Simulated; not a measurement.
# Transmission over the surface Brillouin zone: Au(110) / 3 x (3 Pd(110), 3 Au(110)) / Au(110)

Electrons pass Au(110) / 3 x (3 Pd(110), 3 Au(110)) / Au(110) along the stacking direction (PBE). Each point is one wave vector in the plane, which is kept on the way through; one spin is counted, at 0.01 eV from the Fermi level. The mesh has 26 × 18 points. All parts share one lattice in the plane, so those that would have another are stretched or squeezed there. The atoms stand where they were built, without relaxation. Spin–orbit coupling is left out.

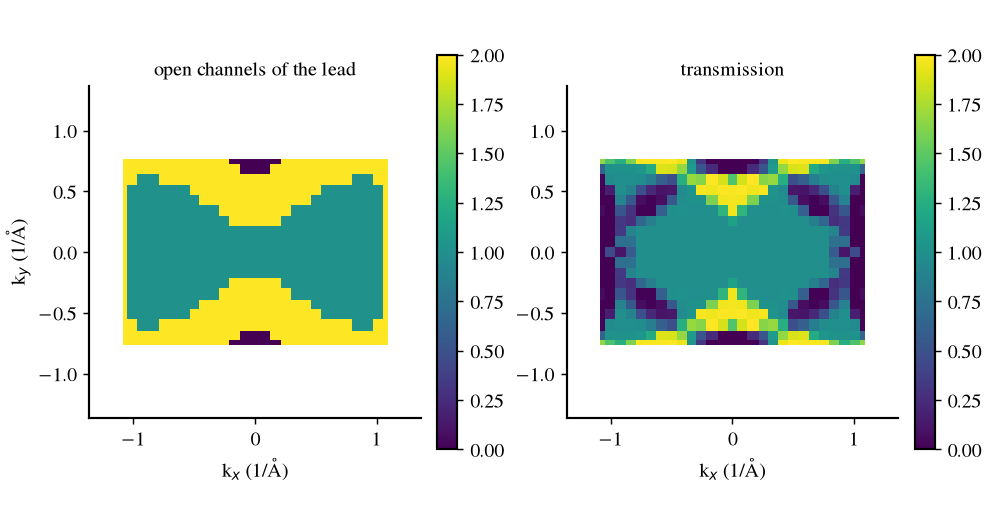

Averaged over the zone the lead offers 1.40 channels a cell and 0.88 passes, 63 %.

Unless a measurement is named, the values are calculated.

Cost of the run (SCF and transmission, PBE, Pd9Au19, 28 atoms, k-mesh 13×9×1, cutoff 420 eV): 13 min of wall time on 4 threads of AMD EPYC 7B13 (Zen 3), shared host.
